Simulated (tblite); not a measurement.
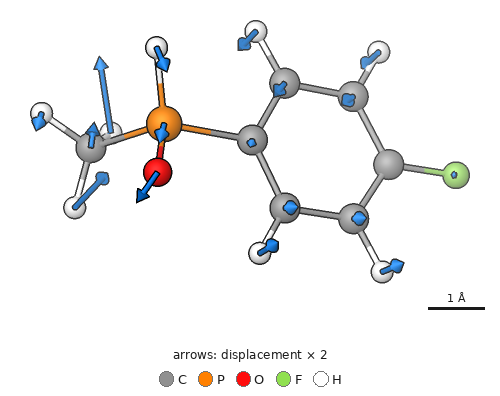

A relaxation of C7H8FOP. The starting structure is drawn; blue arrows show the displacements, 2 times their true length. The two geometries are superimposed by the best rigid fit.

The picture is a ball-and-stick view, seen at a tilt.

Theory: GFN2-xTB geometry optimisation, gas phase in tblite. 

What did the optimiser do to the structure, and how much energy did it gain?

After 100 geometry steps the energy has fallen by 0.547 eV. The atom that moves furthest after the best rigid fit is an H atom (0.73 Å). By element the largest moves are H 0.73 Å, O 0.35 Å, C 0.26 Å, P 0.23 Å, F 0.06 Å. Some distances before and after: O–P 1.534 → 1.463 Å, C–P 1.774 → 1.812 Å, C–P 1.792 → 1.827 Å, C–H 1.122 → 1.090 Å. Among the angles between lasting bonds that change: C–P–H 110.3° → 103.0°, P–C–H 106.4° → 112.5°, O–P–C 108.4° → 114.5°. Groups turn about C–P by about 25°. The run took 0.78 s on 1 thread of Arm Neoverse V1, with other jobs on the host.
